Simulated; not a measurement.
Geometry relaxation, with input and output: CH5InO2 (charge +1)

The run: geometry relaxation of CH5InO2, charge +1, multiplicity 2. Method and program: B3LYP/def2-SVP, UKS, core potentials def2-SVP.

The geometry comes from this level: PBE0-D4/def2-TZVP.

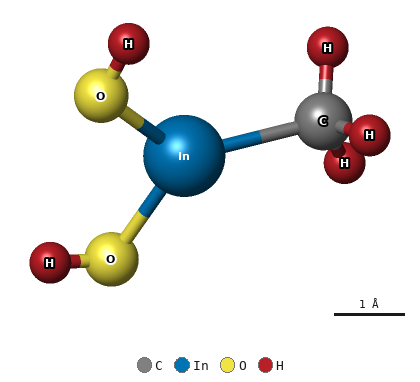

The structure as given in the input (ball-and-stick view, seen at a tilt). Sticks mark near contacts.

Input file
```yaml
crystal:
  periodic: [false, false, false]
  atoms:
    - symbol: C
      position_ang: [-0.086600, 0.920200, -1.366200]
    - symbol: In
      position_ang: [0.122900, -0.336100, 0.337800]
    - symbol: O
      position_ang: [1.440800, -1.806000, 0.500900]
    - symbol: O
      position_ang: [-0.898600, -0.312900, 2.048600]
    - symbol: H
      position_ang: [-1.126400, 0.929200, -1.692800]
    - symbol: H
      position_ang: [0.212100, 1.936300, -1.107700]
    - symbol: H
      position_ang: [0.547500, 0.548900, -2.169800]
    - symbol: H
      position_ang: [1.365500, -2.243400, 1.353100]
    - symbol: H
      position_ang: [-1.577100, 0.363700, 2.096100]
basis:
  gaussian: {orbitals: def2-SVP}
relax: {}
magnetization: {spin_polarized: true, initial_magnetization: 1}
hamiltonian: {xc: {name: B3LYP}}
total_charge: 1
```

Command:
```bash
dft run in.yaml --threads 1 --pin off --max-ram 3480MiB --events-out events.jsonl --progress --plain --runs-dir runs
```

The program's output
```
The last accepted step is kept in runs//last_step.txt (removed where the run ends without a failure and the disk answers)
Functional definition: B3LYP
  name "B3LYP"
  parameter a0 = 0.2
  parameter ax = 0.72
  parameter ac = 0.81
  exchange = (1 - a0 - ax)*slater_x + ax*b88_x + a0*exact_x
  correlation = (1 - ac)*vwn_rpa_c + ac*lyp_c
1083 factors; integrals over basis functions are off by at most 3.5e-4 eV
mean field evaluation 1: about -10348.4425 eV, gradient 8.0e1 eV
mean field evaluation 2: about -10165.1594 eV, gradient 1.8e2 eV
mean field evaluation 4: about -10366.6593 eV, gradient 3.9e1 eV
mean field evaluation 8: about -10374.7148 eV, gradient 2.5e0 eV
mean field evaluation 16: about -10374.7664 eV, gradient 7.2e-3 eV
mean field evaluation 32: about -10374.7753 eV, gradient 2.1e-5 eV
mean field -10374.77534734 eV, -381.2659617395 hartree, gradient 3.8e-6 eV, S^2 0.766658; 4 other end points of the search recorded, 0 dependent functions left out
the calculation of the forces begins
reference -10374.77560803 eV, -381.2659713197 hartree; 24, 23 occupied and 69, 70 virtual orbitals, 1083 factors
relax step   1: F+E_penalty+E_count = -10374.77534734 eV  Δ(F+E_penalty+E_count) = +0.000e0 eV  max|allowed force component| = 1.668e0 eV/Å  Δτ_max = 0.0000 Å  (187 SCF iters, accepted)
these checks for a lower state are left out or cut short: starts, cluster_reference, orbital_swaps, neighbouring_geometries, increment
1083 factors; integrals over basis functions are off by at most 3.7e-4 eV
mean field evaluation 64: about -10375.0322 eV, gradient 1.4e-3 eV
mean field -10375.03223272 eV, -381.2754021032 hartree, gradient 1.1e-5 eV, S^2 0.768298; 1 other end points of the search recorded, 0 dependent functions left out
[... from here on the field's lines of each further geometry are left out, up to the last ...]
relax step   2: F+E_penalty+E_count = -10375.03223272 eV  Δ(F+E_penalty+E_count) = -2.569e-1 eV  max|allowed force component| = 1.716e0 eV/Å  Δτ_max = 0.1944 Å  (68 SCF iters, accepted)
relax step   3: F+E_penalty+E_count = -10375.11300452 eV  Δ(F+E_penalty+E_count) = -8.077e-2 eV  max|allowed force component| = 4.279e-1 eV/Å  Δτ_max = 0.1411 Å  (56 SCF iters, accepted)
relax step   4: F+E_penalty+E_count = -10375.15639835 eV  Δ(F+E_penalty+E_count) = -4.339e-2 eV  max|allowed force component| = 7.146e-1 eV/Å  Δτ_max = 0.1970 Å  (60 SCF iters, accepted)
relax step   5: F+E_penalty+E_count = -10375.19783133 eV  Δ(F+E_penalty+E_count) = -4.143e-2 eV  max|allowed force component| = 5.856e-1 eV/Å  Δτ_max = 0.1312 Å  (56 SCF iters, accepted)
relax step   6: F+E_penalty+E_count = -10375.27308050 eV  Δ(F+E_penalty+E_count) = -7.525e-2 eV  max|allowed force component| = 9.869e-1 eV/Å  Δτ_max = 0.1947 Å  (58 SCF iters, accepted)
relax step   7: F+E_penalty+E_count = -10375.31694291 eV  Δ(F+E_penalty+E_count) = -4.386e-2 eV  max|allowed force component| = 1.825e0 eV/Å  Δτ_max = 0.1929 Å  (52 SCF iters, accepted)
relax step   8: F+E_penalty+E_count = -10375.44859170 eV  Δ(F+E_penalty+E_count) = -1.316e-1 eV  max|allowed force component| = 1.192e0 eV/Å  Δτ_max = 0.1934 Å  (48 SCF iters, accepted)
relax step   9: F+E_penalty+E_count = -10375.51982028 eV  Δ(F+E_penalty+E_count) = -7.123e-2 eV  max|allowed force component| = 5.092e-1 eV/Å  Δτ_max = 0.1397 Å  (45 SCF iters, accepted)
relax step  10: F+E_penalty+E_count = -10375.59128202 eV  Δ(F+E_penalty+E_count) = -7.146e-2 eV  max|allowed force component| = 1.203e-1 eV/Å  Δτ_max = 0.1996 Å  (43 SCF iters, accepted)
relax step  11: F+E_penalty+E_count = -10375.59615936 eV  Δ(F+E_penalty+E_count) = -4.877e-3 eV  max|allowed force component| = 2.906e-1 eV/Å  Δτ_max = 0.1129 Å  (38 SCF iters, accepted)
relax step  12: F+E_penalty+E_count = -10375.59824535 eV  Δ(F+E_penalty+E_count) = -2.086e-3 eV  max|allowed force component| = 2.558e-1 eV/Å  Δτ_max = 0.0128 Å  (38 SCF iters, accepted)
relax step  13: F+E_penalty+E_count = -10375.60295626 eV  Δ(F+E_penalty+E_count) = -4.711e-3 eV  max|allowed force component| = 3.266e-2 eV/Å  Δτ_max = 0.0495 Å  (37 SCF iters, accepted)
the calculation of the forces begins
reference -10375.60345728 eV, -381.2963942186 hartree; 24, 23 occupied and 69, 70 virtual orbitals, 1084 factors
relax step  14: F+E_penalty+E_count = -10375.60320619 eV  Δ(F+E_penalty+E_count) = -2.499e-4 eV  max|allowed force component| = 7.833e-3 eV/Å  Δτ_max = 0.0136 Å  (39 SCF iters, accepted)
1084 factors; integrals over basis functions are off by at most 4.6e-4 eV
mean field evaluation 192: about -10375.6032 eV, gradient 4.7e-3 eV
```

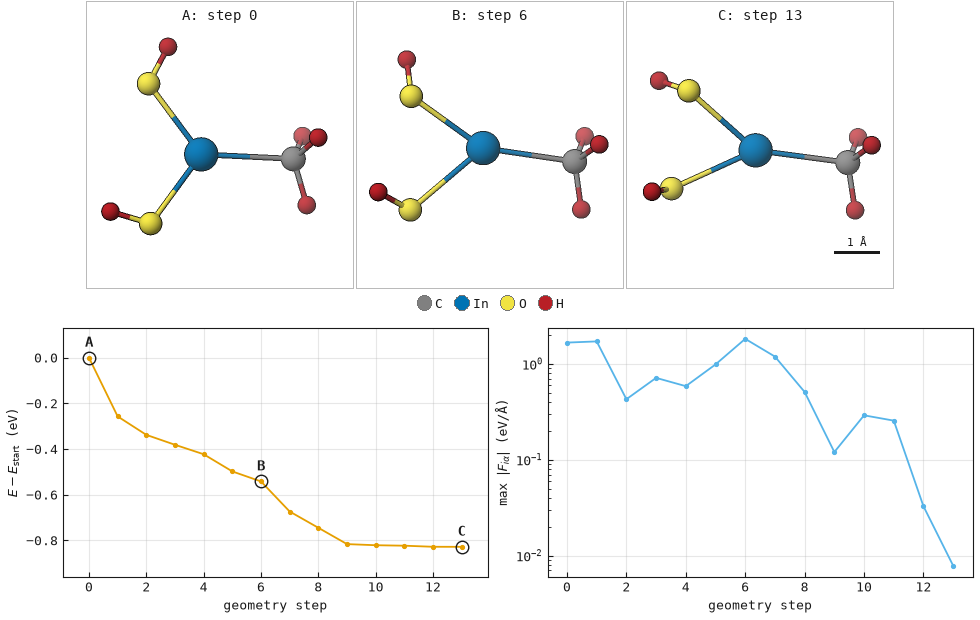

Frames of the relaxation (ball-and-stick view, seen at a tilt) above the curves, on which the letters mark them (the first geometry is step 0 here and step 1 in the log).

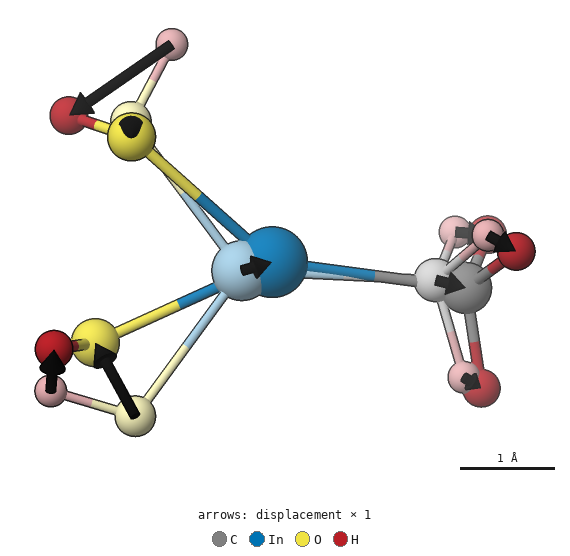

Start (faint) and end (solid) with the displacements as black arrows, at true length (ball-and-stick view, seen at a tilt). The two geometries are laid on each other by the best rigid fit. The energy falls by 0.828 eV in 13 geometry steps. Largest force component: 1.7 eV/Å at the start, 0.0078 eV/Å at the end. The largest move after the best rigid fit is that of H9, 1.35 Å. Largest moves by element: H 1.35 Å, O 0.99 Å, In 0.35 Å, C 0.34 Å. Among the contacts that change: In2–O3 1.981 → 2.087 Å, In2–O4 1.993 → 2.089 Å, O3–H8 0.961 → 0.977 Å, C1–H5 1.090 → 1.098 Å. Among the angles that change: O3–In2–O4 106.2° → 66.4°, C1–In2–O3 124.7° → 147.1°, C1–In2–O4 129.1° → 146.5°. (Atoms are counted from 1 in the order of the input.)

```
mean field -10375.60320619 eV, -381.2963849911 hartree, gradient 1.7e-5 eV, S^2 0.760557; 1 other end points of the search recorded, 0 dependent functions left out
the calculation of the forces begins
reference -10375.60345728 eV, -381.2963942186 hartree; 24, 23 occupied and 69, 70 virtual orbitals, 1084 factors
Total energy: -10375.60345728 eV, -381.2963942186 hartree
Atom 0 at    -0.039948     1.090591    -1.655894 Å, force    -0.003212     0.001556    -0.000854 eV/Å
Atom 1 at     0.013317    -0.085734     0.124791 Å, force    -0.002453    -0.007833     0.002367 eV/Å
Atom 2 at     0.579700    -1.882850     1.022185 Å, force    -0.004875     0.002656    -0.003224 eV/Å
Atom 3 at    -0.498206    -0.208346     2.146075 Å, force     0.002315     0.001065    -0.003649 eV/Å
Atom 4 at    -1.095212     1.171945    -1.948433 Å, force    -0.000587     0.003943    -0.001918 eV/Å
Atom 5 at     0.386061     2.070205    -1.401605 Å, force     0.000284     0.001025     0.000107 eV/Å
Atom 6 at     0.557269     0.563592    -2.410440 Å, force     0.003791    -0.001596     0.000338 eV/Å
Atom 7 at     1.273702    -1.860560     1.709703 Å, force     0.005012     0.000554     0.004166 eV/Å
Atom 8 at    -1.176582    -0.858944     2.413617 Å, force    -0.000275    -0.001370     0.002669 eV/Å
Dipole moment:    -0.007445     0.146858    -0.217569 e Å
```

Trajectory as extended XYZ (Å, eV, eV/Å), 14 frames, from step=1 to step=14
```
9
Properties=species:S:1:pos:R:3:forces:R:3 step=1 energy=-10374.77535
C    -0.0866    0.9202   -1.3662   -0.1179   0.4204  -0.4403
In    0.1229   -0.3361    0.3378   -0.2338   1.4109  -1.6682
O     1.4408   -1.8060    0.5009    0.6992  -0.9077  -0.3175
O    -0.8986   -0.3129    2.0486   -0.1386  -0.7879   0.8950
H    -1.1264    0.9292   -1.6928   -0.3671  -0.1425   0.0539
H     0.2121    1.9363   -1.1077    0.1450   0.2504   0.2818
H     0.5475    0.5489   -2.1698    0.2891  -0.3240  -0.1094
H     1.3655   -2.2434    1.3531    0.4107  -0.6011   0.8990
H    -1.5771    0.3637    2.0961   -0.6866   0.6814   0.4056
9
Properties=species:S:1:pos:R:3:forces:R:3 step=2 energy=-10375.03223
C    -0.0936    0.9728   -1.4292    0.1164   0.1423  -0.2499
In    0.0899   -0.3236    0.2582   -0.1315   0.1758  -0.1207
O     1.3690   -1.9262    0.5036    0.2480  -0.5639   1.7160
O    -0.9873   -0.3987    2.0149   -0.6002   0.8277   0.3265
H    -1.1455    0.9629   -1.7383   -0.0501  -0.0296  -0.0048
H     0.2278    1.9747   -1.1131    0.0077  -0.0276   0.0203
H     0.5707    0.5530   -2.1961   -0.0301   0.0439  -0.0317
H     1.5204   -2.2161    1.4673   -0.1467   0.3516  -1.5125
H    -1.5513    0.4010    2.2327    0.5865  -0.9203  -0.1432
9
Properties=species:S:1:pos:R:3:forces:R:3 step=3 energy=-10375.11300
C    -0.0811    0.9935   -1.4855    0.0536  -0.0122  -0.0127
In    0.0617   -0.2950    0.2391   -0.2280   0.2009  -0.0471
O     1.3116   -1.9275    0.5761    0.1744  -0.1355   0.4279
O    -0.9670   -0.4441    2.0345   -0.0499   0.3036   0.0695
H    -1.1372    0.9955   -1.7841   -0.0059  -0.0025  -0.0019
H     0.2541    1.9870   -1.1580   -0.0065  -0.0154  -0.0004
H     0.5710    0.5761   -2.2638   -0.0110  -0.0167   0.0384
H     1.5165   -2.1933    1.5055   -0.1259   0.0310  -0.3470
H    -1.5296    0.3076    2.3361    0.1993  -0.3533  -0.1267
9
Properties=species:S:1:pos:R:3:forces:R:3 step=4 energy=-10375.15640
C    -0.0761    1.0244   -1.5475   -0.0385  -0.1716   0.2001
In    0.0633   -0.2225    0.2233   -0.2994   0.2584   0.1290
O     1.3485   -1.8385    0.6590    0.0958  -0.4329   0.7022
O    -0.8149   -0.4576    2.1043   -0.4277   0.5548  -0.0611
H    -1.1389    1.0149   -1.8277    0.0655   0.0434  -0.0237
H     0.2642    2.0238   -1.2445   -0.0163  -0.0177  -0.0237
H     0.5630    0.5829   -2.3230   -0.0021  -0.0152   0.0514
H     1.3446   -2.2742    1.5576   -0.0919   0.3869  -0.6627
H    -1.5535    0.1467    2.3986    0.7146  -0.6061  -0.3116
9
Properties=species:S:1:pos:R:3:forces:R:3 step=5 energy=-10375.19783
C    -0.0809    1.0405   -1.5699    0.0412  -0.1846   0.1273
In    0.0504   -0.1827    0.2082   -0.3335   0.2176   0.3435
O     1.3114   -1.8130    0.7062    0.1156  -0.2524   0.0128
O    -0.7185   -0.4822    2.1211   -0.3644   0.4353  -0.2035
H    -1.1385    1.0520   -1.8693    0.0627  -0.0024   0.0180
H     0.2799    2.0387   -1.2874   -0.0032  -0.0219  -0.0162
H     0.5609    0.5599   -2.3202   -0.0306   0.0556  -0.0013
H     1.2578   -2.2339    1.5948   -0.0734   0.1805  -0.0506
H    -1.5223    0.0205    2.4165    0.5856  -0.4277  -0.2299
9
Properties=species:S:1:pos:R:3:forces:R:3 step=6 energy=-10375.27308
C    -0.0761    1.0455   -1.5739    0.1207  -0.0562  -0.0590
In    0.0283   -0.1416    0.2014   -0.3316   0.2849   0.2508
O     1.1821   -1.8637    0.6892    0.0656  -0.4743   0.9869
O    -0.6081   -0.5019    2.1240   -0.3434   0.4294  -0.0927
H    -1.1309    1.0991   -1.8782    0.0505  -0.0308   0.0238
H     0.3222    2.0364   -1.3134   -0.0072  -0.0354  -0.0295
H     0.5490    0.5313   -2.3188   -0.0761   0.0990   0.0041
H     1.2261   -2.0592    1.6748   -0.0233   0.2209  -0.8840
H    -1.4925   -0.1459    2.3949    0.5447  -0.4374  -0.2005
9
Properties=species:S:1:pos:R:3:forces:R:3 step=7 energy=-10375.31694
C    -0.0631    1.0545   -1.5903    0.0793   0.0443  -0.1322
In    0.0073   -0.0827    0.2080   -0.0651   0.0299   0.1398
O     1.0423   -1.9200    0.7087    0.0694   0.0460   1.8251
O    -0.4978   -0.4487    2.1514   -1.5578   0.2753   0.1416
H    -1.1202    1.1175   -1.8865    0.0607  -0.0103  -0.0064
H     0.3479    2.0467   -1.3531   -0.0211  -0.0463  -0.0259
H     0.5483    0.5252   -2.3368   -0.0793   0.0559   0.0600
H     1.2203   -1.9546    1.7188   -0.2139  -0.0181  -1.6424
H    -1.4848   -0.3381    2.3798    1.7279  -0.3767  -0.3594
9
Properties=species:S:1:pos:R:3:forces:R:3 step=8 energy=-10375.44859
C    -0.0576    1.0687   -1.6140    0.0417  -0.0326  -0.0086
In   -0.0160   -0.0456    0.2098    0.1136   0.0634  -0.3577
O     0.9359   -1.9080    0.7815   -0.0339   0.1996   0.9336
O    -0.4600   -0.3803    2.1481   -1.1524  -0.2331   0.4621
H    -1.1141    1.1530   -1.9056    0.0518   0.0060  -0.0081
H     0.3820    2.0512   -1.3909   -0.0216  -0.0245  -0.0189
H     0.5347    0.5108   -2.3530   -0.0454   0.0281   0.0439
H     1.2209   -1.9276    1.7410   -0.1453  -0.0421  -0.7953
H    -1.4256   -0.5222    2.3830    1.1916   0.0353  -0.2509
9
Properties=species:S:1:pos:R:3:forces:R:3 step=9 energy=-10375.51982
C    -0.0546    1.0782   -1.6288   -0.0057   0.0051  -0.0359
In    0.0040   -0.0659    0.1720    0.0773   0.1203  -0.2394
O     0.8333   -1.8883    0.8743    0.0890  -0.0980   0.3905
O    -0.4435   -0.3910    2.1325   -0.5092   0.0803   0.3415
H    -1.1117    1.1828   -1.9056   -0.0171  -0.0179  -0.0055
H     0.3921    2.0552   -1.4012    0.0313  -0.0098   0.0096
H     0.5157    0.5294   -2.3897    0.0011   0.0041   0.0311
H     1.2431   -1.9033    1.7736   -0.1461   0.0150  -0.3814
H    -1.3783   -0.5972    2.3729    0.4794  -0.0991  -0.1105
9
Properties=species:S:1:pos:R:3:forces:R:3 step=10 energy=-10375.59128
C    -0.0493    1.0887   -1.6448    0.0732  -0.0212  -0.0491
In    0.0383   -0.0918    0.1314    0.0118   0.0195  -0.0358
O     0.6645   -1.9020    0.9725   -0.0197   0.0345   0.1203
O    -0.4675   -0.2441    2.1413   -0.0596  -0.0480   0.0374
H    -1.1065    1.1654   -1.9293   -0.0231  -0.0115   0.0083
H     0.3729    2.0713   -1.3948    0.0020  -0.0060   0.0077
H     0.5457    0.5675   -2.4068   -0.0234   0.0254   0.0184
H     1.2654   -1.8949    1.7466   -0.0684   0.0319  -0.0927
H    -1.2635   -0.7601    2.3838    0.1071  -0.0246  -0.0144
9
Properties=species:S:1:pos:R:3:forces:R:3 step=11 energy=-10375.59616
C    -0.0380    1.0910   -1.6578   -0.1443   0.0353   0.0891
In    0.0319   -0.0760    0.1293    0.0067  -0.0203  -0.0559
O     0.6277   -1.8890    0.9824   -0.0278   0.0513   0.1218
O    -0.4891   -0.2174    2.1375    0.2906   0.1848  -0.0738
H    -1.0996    1.1654   -1.9335    0.0358  -0.0152  -0.0147
H     0.3738    2.0759   -1.4032    0.0530   0.0062  -0.0324
H     0.5506    0.5657   -2.4172    0.0577  -0.0089  -0.0371
H     1.2272   -1.8781    1.7560   -0.0021   0.0063  -0.0783
H    -1.1845   -0.8375    2.4065   -0.2696  -0.2395   0.0813
9
Properties=species:S:1:pos:R:3:forces:R:3 step=12 energy=-10375.59824
C    -0.0390    1.0921   -1.6594   -0.1071   0.0380   0.0479
In    0.0297   -0.0758    0.1257    0.0102  -0.0875   0.0562
O     0.6206   -1.8878    0.9930   -0.0873   0.0694   0.0006
O    -0.4875   -0.2213    2.1404    0.2558   0.1834  -0.1076
H    -1.0993    1.1682   -1.9374    0.0204  -0.0105  -0.0103
H     0.3764    2.0759   -1.4059    0.0410   0.0090  -0.0207
H     0.5501    0.5684   -2.4204    0.0458  -0.0143  -0.0199
H     1.2325   -1.8775    1.7542    0.0493   0.0191  -0.0054
H    -1.1835   -0.8422    2.4099   -0.2281  -0.2068   0.0591
9
Properties=species:S:1:pos:R:3:forces:R:3 step=13 energy=-10375.60296
C    -0.0411    1.0915   -1.6550    0.0071  -0.0114  -0.0117
In    0.0221   -0.0860    0.1241   -0.0061   0.0134  -0.0222
O     0.5850   -1.8829    1.0197    0.0169  -0.0236   0.0174
O    -0.4921   -0.2121    2.1427   -0.0271  -0.0058   0.0327
H    -1.0977    1.1710   -1.9429   -0.0019  -0.0005  -0.0036
H     0.3840    2.0722   -1.4041    0.0060   0.0059   0.0067
H     0.5544    0.5645   -2.4112   -0.0041   0.0074  -0.0013
H     1.2663   -1.8641    1.7205   -0.0064   0.0037  -0.0174
H    -1.1807   -0.8542    2.4061    0.0156   0.0108  -0.0006
9
Properties=species:S:1:pos:R:3:forces:R:3 step=14 energy=-10375.60321
C    -0.0399    1.0906   -1.6559   -0.0032   0.0016  -0.0009
In    0.0133   -0.0857    0.1248   -0.0025  -0.0078   0.0024
O     0.5797   -1.8828    1.0222   -0.0049   0.0027  -0.0032
O    -0.4982   -0.2083    2.1461    0.0023   0.0011  -0.0036
H    -1.0952    1.1719   -1.9484   -0.0006   0.0039  -0.0019
H     0.3861    2.0702   -1.4016    0.0003   0.0010   0.0001
H     0.5573    0.5636   -2.4104    0.0038  -0.0016   0.0003
H     1.2737   -1.8606    1.7097    0.0050   0.0006   0.0042
H    -1.1766   -0.8589    2.4136   -0.0003  -0.0014   0.0027
```

Key numbers

- outcome: converged
- total energy: −381.296394 hartree
- basis functions: 93
- largest force: 0.009 eV/Å
- ⟨S²⟩: 0.761
- SCF solution under orbital rotations: stable
- hardware: 1 thread of Arm Neoverse V2, 112 GiB of memory available, shared host
- wall time: 2.2 min
- peak memory: 0.28 GiB
